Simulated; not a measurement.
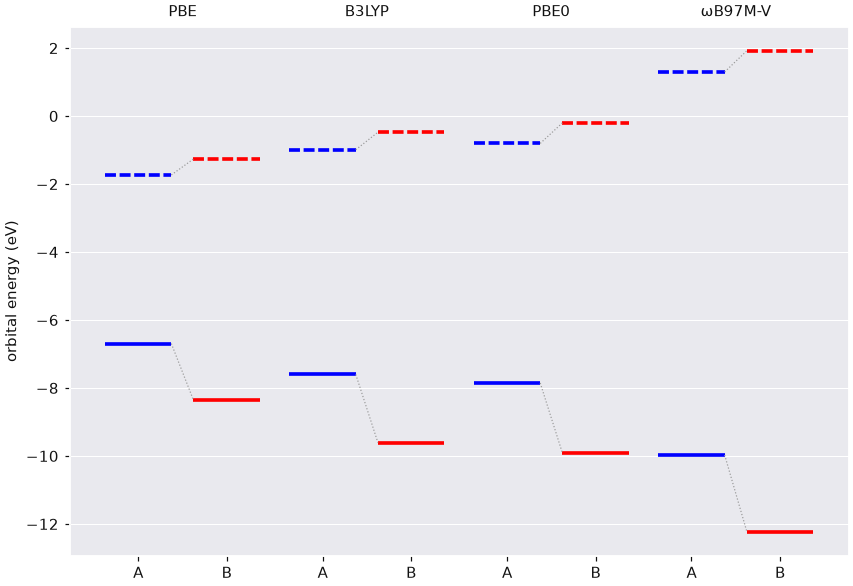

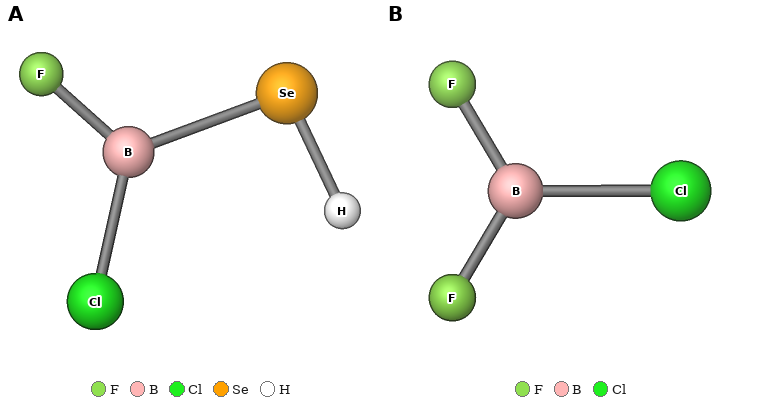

One change: A, BHSeClF (SMILES FB(Cl)[SeH]), becomes B, BClF₂ (SMILES FB(F)Cl). SeH on B is replaced by F. HOMO (solid) and LUMO (dashed) computed in def2-TZVPP at PBE0-D4/def2-TZVP geometries, both minima by their frequencies, gas phase. Empty levels above zero depend strongly on the basis.

**What does the change do to HOMO and LUMO?**

PBE: the HOMO falls by 1.67 eV, the LUMO rises by 0.47 eV, and the separation goes from 4.96 to 7.09 eV. B3LYP: the HOMO falls by 2.00 eV, the LUMO rises by 0.52 eV, and the separation goes from 6.61 to 9.13 eV. PBE0: the HOMO falls by 2.06 eV, the LUMO rises by 0.60 eV, and the separation goes from 7.05 to 9.71 eV. ωB97M-V: the HOMO falls by 2.25 eV, the LUMO rises by 0.62 eV, and the separation goes from 11.27 to 14.14 eV.

**Do the functionals agree on the effect?**

They agree on the direction for both levels; the HOMO shift lies between −2.25 and −1.67 eV and the LUMO shift between 0.47 and 0.62 eV, while the separations themselves differ by up to 7.1 eV between functionals.
